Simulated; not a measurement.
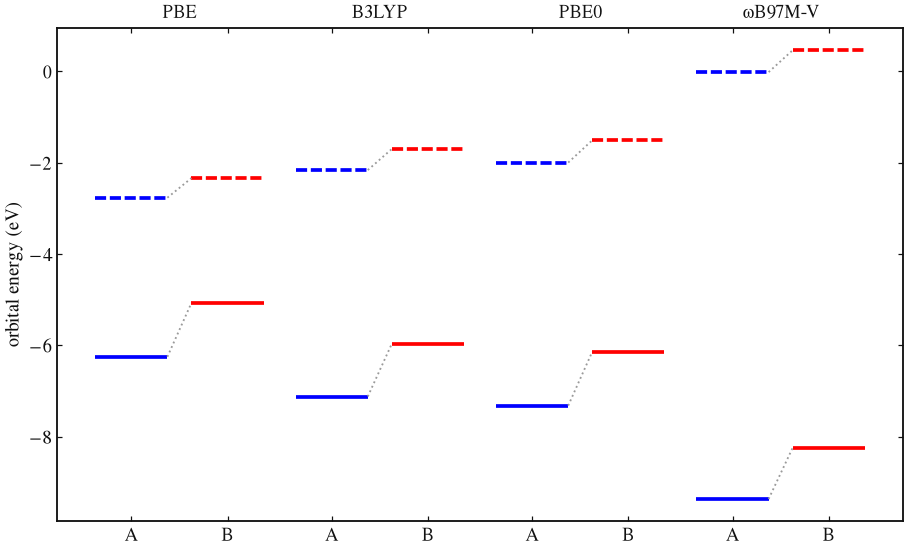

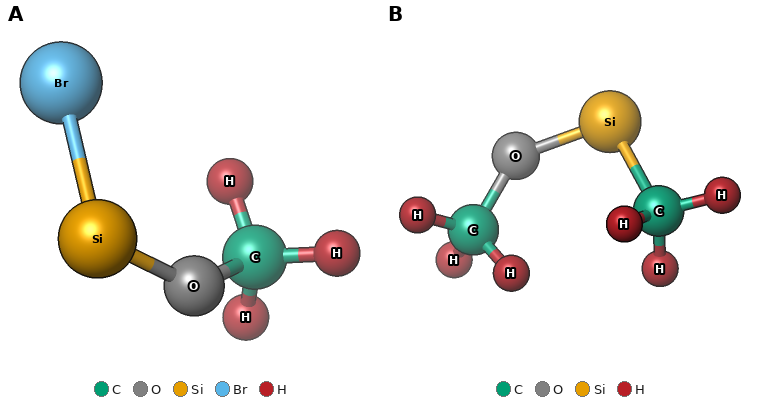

One change: A, CH₃BrOSi (SMILES CO[Si]Br), becomes B, C₂H₆OSi (SMILES CO[Si]C). Br on Si is replaced by CH₃. HOMO (solid) and LUMO (dashed) computed in def2-TZVPP at PBE0-D4/def2-TZVP geometries, both minima by their frequencies, gas phase. Empty levels above zero depend strongly on the basis.

What does the change do to HOMO and LUMO?

Answer. PBE: the HOMO rises by 1.18 eV, the LUMO rises by 0.43 eV, and the separation goes from 3.49 to 2.73 eV. B3LYP: the HOMO rises by 1.16 eV, the LUMO rises by 0.46 eV, and the separation goes from 4.96 to 4.27 eV. PBE0: the HOMO rises by 1.18 eV, the LUMO rises by 0.49 eV, and the separation goes from 5.32 to 4.63 eV. ωB97M-V: the HOMO rises by 1.12 eV, the LUMO rises by 0.48 eV, and the separation goes from 9.35 to 8.71 eV.

Do the functionals agree on the effect?

Answer. They agree on the direction for both levels; the HOMO shift lies between 1.12 and 1.18 eV and the LUMO shift between 0.43 and 0.49 eV, while the separations themselves differ by up to 6.0 eV between functionals.

Known limits of this run: one conformer of each flexible molecule.
